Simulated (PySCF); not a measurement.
## Electronic structure of C3H10OSi2 in real space

Input file:

```
{"job": {"kind": "nmr", "xc": "PBE0", "basis": "pcSseg-1"}, "charge": 0, "multiplicity": 1}
C      2.951691    -0.562426     0.416255
C      2.035712    -0.257426    -0.489759
Si     0.200387    -0.686200    -0.355201
O     -0.136221    -1.488095     1.023131
C     -0.789349     0.935447    -0.495872
Si    -2.653170     0.757727    -0.192205
H      2.696083    -1.100022     1.316221
H      3.994832    -0.303749     0.308526
H      2.358186     0.276402    -1.375842
H     -0.193874    -1.680978    -1.348263
H     -0.022805    -1.079047     1.876272
H     -0.386884     1.672502     0.201652
H     -0.632744     1.353832    -1.489301
H     -3.304980     2.056726    -0.402445
H     -2.901872     0.336586     1.190038
H     -3.222592    -0.222335    -1.117475
```

Launched as:

```sh
OMP_NUM_THREADS=1 python probes_run.py task.json out
```

Geometry: GFN2-xTB.

The calculation used PBE0/pcSseg-1, SCF density, gas phase, non-relativistic (PySCF 2.14.0).

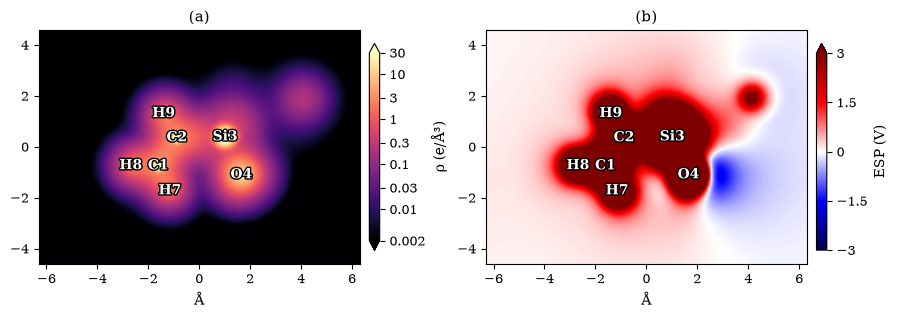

Figure 1. (a) electron density; (b) electrostatic potential on the plane of atoms C2, Si3 and O4.

Q: Describe what can be read from this map.

A: The section cuts through C, Si, O and H sites.
C–C (1.32 Å): ρ is about 2.3 e/Å³ halfway.
Si–O (1.63 Å): the density is about 1.2 e/Å³ at the midpoint.
C–Si (1.89 Å): ρ is about 0.94 e/Å³ halfway.
C–H (1.08 Å): the density is about 2 e/Å³ at the midpoint.
In this plane, outside the dense part of the molecule, the potential is most negative (−1.6 V) near O4.

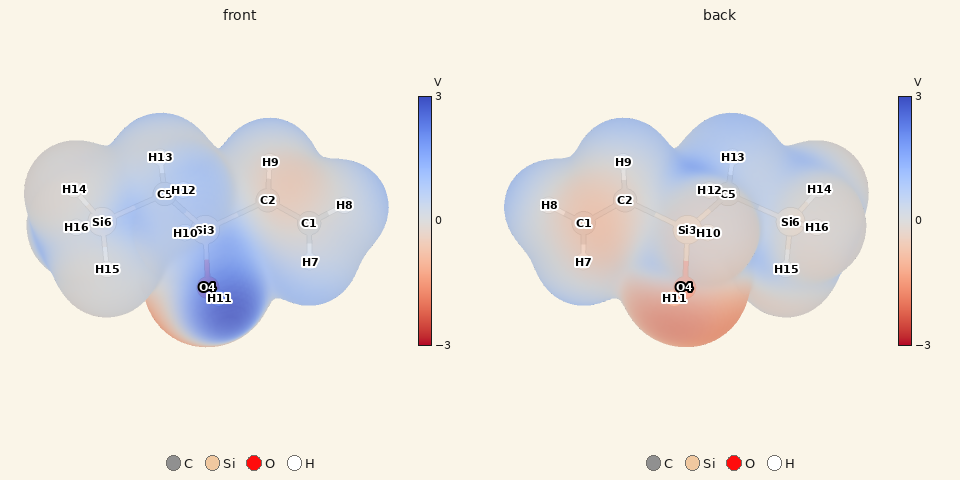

Figure 2. The electrostatic potential painted on the density surface at 0.002 e/bohr³, seen from the front and from behind; red is negative and blue positive.

Q: Which sites attract a positive test charge, and which a negative one?

A: A positive charge is drawn to the negative regions and a negative charge to the positive ones. The most negative region (about −1.5 V) lies over O4, the most positive (about +2.5 V) over H11. O4 is a likely acceptor of a hydrogen bond.

Q: How polar is the molecule by this calculation?

A: Its dipole moment is 2.01 D.

Time and hardware: the PBE0/pcSseg-1 NMR shielding run behind this (16 atoms in its input) took 51 s of wall time on one thread of Arm Neoverse N1, with a peak memory of 0.75 GiB. The host was shared with other jobs, which can slow a run.
